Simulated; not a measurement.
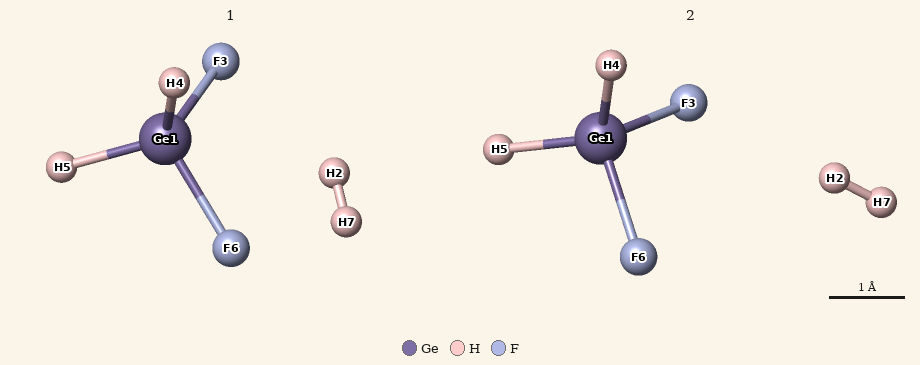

Two geometries of GeH₄F₂, drawn at one scale. One is the start of a relaxation, the other its converged end. The picture is a ball-and-stick view, seen at a tilt.

Theory: RKS PBE/def2-SVP. Set-up: no spin polarisation; force threshold 0.03 eV/Å; at most 50 steps.

Which one is relaxed?

Structure 2 is the relaxed one. The run was meant to prepare an end point of a later path (reaction) calculation, from a guessed geometry; whether the relaxed structure still is that end point isn't judged here. H7 moves most after the best rigid fit: 1.41 Å. By element the largest moves are H 1.41 Å, F 0.95 Å, Ge 0.41 Å. Near-neighbour distances that change, for instance: H2–H7 0.721 → 0.769 Å, Ge1–F6 1.714 → 1.748 Å. Among the angles between lasting bonds that change: F3–Ge1–F6 110.6° → 105.3°. After 18 accepted moves (21 points after the start) the energy has fallen by 0.297 eV. Largest force component: 1.8 eV/Å at the start, 0.029 eV/Å at the end. The line search rejected the trial steps at points 6, 8, 14 of the run, counted from 0.

Time and hardware: the PBE/def2-SVP relaxation behind this (7 atoms in its input) took 39 s of wall time on one thread of Arm Neoverse V1, with a peak memory of 0.14 GiB. Launch command: `dft run input.yaml --threads 1 --pin off --max-ram 2048MiB --backend cpu --events-out ev --progress --plain --runs-dir out`. The host was shared, and the program was a development build.
